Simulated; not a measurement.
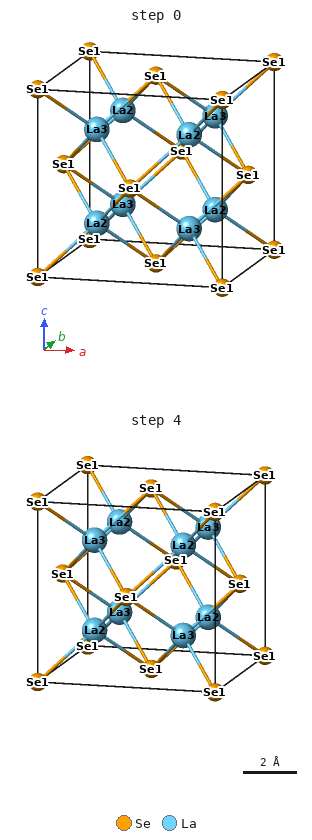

The structure of a crystal of La2Se (a generated structure, set up in Fm-3m) before (top) and after (bottom) a relaxation, at one scale.

Style: ball-and-stick. Shown: the conventional cell (4 times the calculation's cell), slightly off an axis. Lengths and directions refer to the drawn axes.

The start is a swapped structure.

Method: DFT, PAW plane waves, PBEsol. Set-up: plane-wave cutoff 420 eV; k-point mesh 8 × 8 × 8; occupations fermi dirac; smearing width 0.0223 eV; no spin polarisation; cell and atoms relaxed; force threshold 0.03 eV/Å; at most 80 steps.

**Describe what moved and what it gained.**

No atom moves by more than 0.005 Å relative to the cell. The volume changes by −11.2 %, with a = b = c 7.374 → 7.087 Å (−3.9 %). Some distances before and after: La2–La3 3.687 → 3.544 Å, Se1–La2 3.193 → 3.069 Å. The space group stays Fm-3m (No. 225). Over 3 accepted moves (4 points after the start) the energy falls by 71.0 meV per atom. All forces vanish by symmetry, so only the cell relaxes. Pressure: −5.45 GPa at the start and −0.01 GPa at the end. The SCF was repeated once at an unchanged geometry on a basis and grid sized afresh for the cell, which shifted the energy by 0.2 meV per atom at most. Cost: 13 s on 2 threads of Intel(R) Xeon(R) 6975P-C (Granite Rapids), on a shared host, peak memory 0.5 GiB.
